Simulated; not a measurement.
**RaBr4 (slab): density, localisation and related maps**

The calculation's input:

```
crystal:
  lattice:
    - [5.093172549, 0.0, 0.0]
    - [-2.5465862745, 4.4108168133, 0.0]
    - [0.0, 0.0, 23.4767358114]
  atoms:
    - { symbol: Br, position: [0.3333333333, 0.6666666667, 0.416650056] }
    - { symbol: Br, position: [0.6666666667, 0.3333333333, 0.4167152789] }
    - { symbol: Ra, position: [0.0, 0.0, 0.4999999438] }
    - { symbol: Br, position: [0.3333333333, 0.6666666667, 0.5832821087] }
    - { symbol: Br, position: [0.6666666667, 0.3333333333, 0.5833526127] }
basis:
  ecutwfc: 600
  ecutrho_ratio: 5
kpoints:
  mp_grid: { grid: [6, 6, 1] }
  band_path:
    path:
      - [0.5, 0, 0]
      - [0, 0, 0]
      - [0.3333333333333, 0.3333333333333, 0]
      - [0.5, 0, 0]
    npoints: 12
hamiltonian:
  xc: pbe
  dispersion: d3bj
scf:
  occupations: { method: gaussian, width: 0.05 }
  n_extra_bands: 16
output:
  forces: true
  eigenvalues: true
  populations: true
  fatbands: true
  write_density: true
  write_potential: true
  elf: true
  volumetric_format: npy
efield:
  axis: 3
  dipole_correction: true
  ramp_width: 0.04
```

Command:

```sh
dft run input.yaml --threads 2 --pin off --max-ram 4096MiB --backend cpu --events-out ev --progress --plain --runs-dir out
```

Built by placing these elements on a known structure type.

Computed with DFT PBE+D3(BJ), scalar-relativistic, plane waves, PAW.

Core electrons are frozen (PAW), and the valence fields are smoothed inside the atomic spheres.

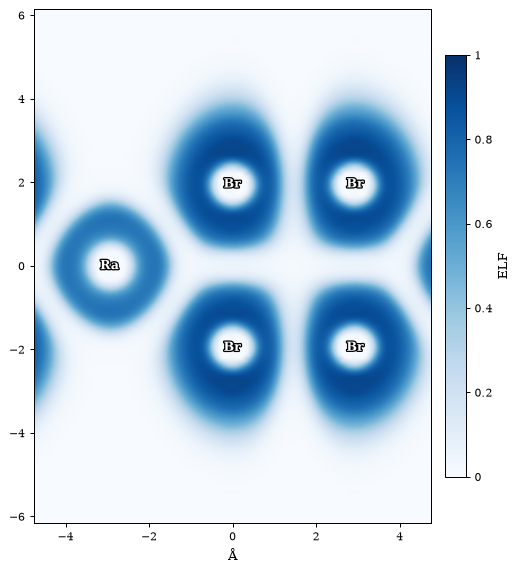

Figure 1. Electron localisation function on the (110) plane of the calculation cell, a cut from vacuum to vacuum.

Read the bonding off the picture.

- Atoms in the plane: Br and Ra.
- Ra–Br (3.53 Å): the ELF is about 0.10 at the midpoint; no localised pair shows between them.
- The features right at Ra lie inside the PAW spheres, where the map follows smoothed inner orbitals and isn't to be read closely.

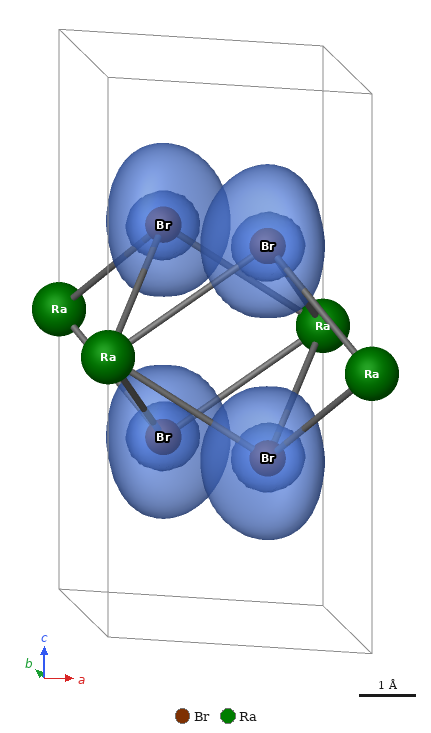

Figure 2. Isosurface of the electron localisation function at 0.75 (blue), seen slightly off an axis. Core shells and regions of very low density are left out. Sticks mark near contacts.

What do the ELF domains correspond to?

At this value the surface marks out four regions wrapped around Br (the valence shell of each), counted in one cell of 5 atoms. Counts are for one cell; the picture repeats the cell along the surface.

Does the calculation make it a metal, or give it a gap?

It is metallic or semimetallic at this level of theory: no gap opens.

The PBE+D3(BJ) single point behind this (5 atoms in its input) took 86 s (wall time) on 2 threads of Arm Neoverse V2, with a peak memory of 2 GiB. The host was shared, and the program was a development build.
